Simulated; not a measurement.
# How electrons decay in NaHSe

NaHSe in the orthorhombic space group Cmcm, a = 4.224 Å, b = 13.973 Å and c = 4.236 Å. The states were computed for this cell by PBEsol. Shown are waves along the normal of the (001) plane, without any component across it: on the right those that travel, on the left how fast the others decay. Energies count from the highest filled level.

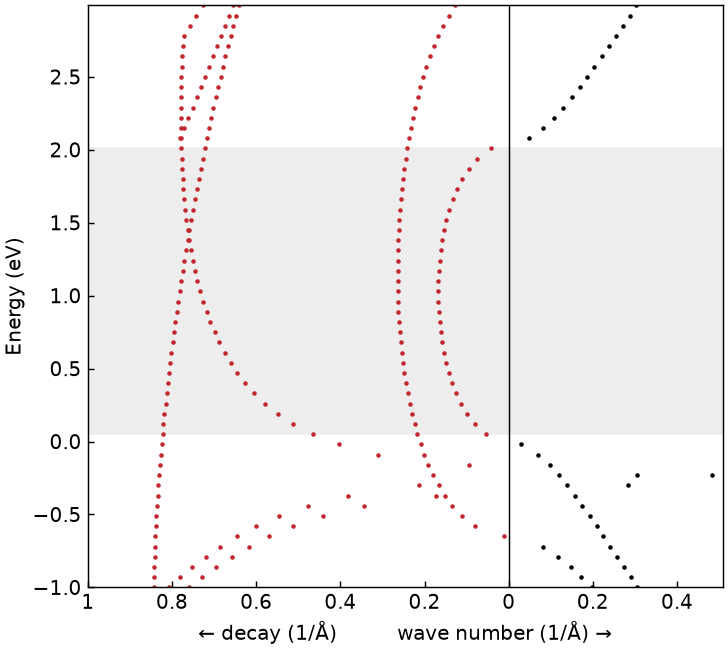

In the shaded range no wave travels along this direction; there every state dies off. The slowest one falls off by a factor e over 6.0 Å where it decays the fastest, 1.0 eV above the lower edge of that range. The chance to tunnel goes with the square of the amplitude: a layer 2.0 nm thick passes of the order of exp(−2 × 0.17 × 20) = 0.001 of the waves at that energy. PBEsol makes the gap too small as a rule, and with it the decay. Whether NaHSe takes this structure at room conditions isn't tested here.

Cost of the run (SCF and transmission, PBEsol, NaHSe, 6 atoms, k-mesh 6×6×6, cutoff 420 eV): 69 s of wall time on 2 threads of Arm Neoverse V2, shared host.
